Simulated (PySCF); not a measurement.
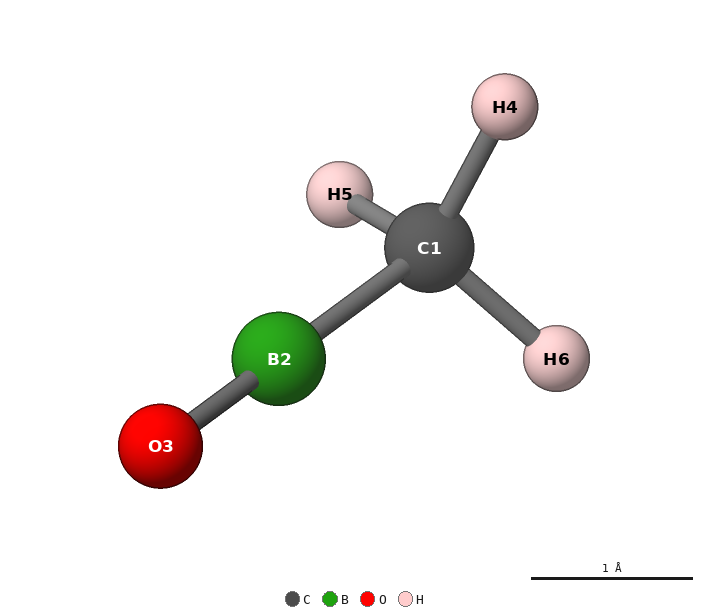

The atoms are numbered. The geometry was computed by an optimisation with PBE0-D3(BJ)/def2-SVP. No frequency run is at hand to confirm it as a minimum.

**How are the neighbours of atom 2 arranged?**

B2 has 2 neighbours (C1 at 1.53, O3 at 1.21 Å); the arrangement is linear.

**What is the geometry at C1?**

C1 has 4 neighbours (B2 at 1.53, H4 at 1.10, H5 at 1.10, H6 at 1.10 Å); the arrangement is tetrahedral.

Timing: the PBE0-D3(BJ)/def2-SVP geometry optimisation behind this (6 atoms in its input) needed 2.4 s of wall time on one thread (processor not recorded).
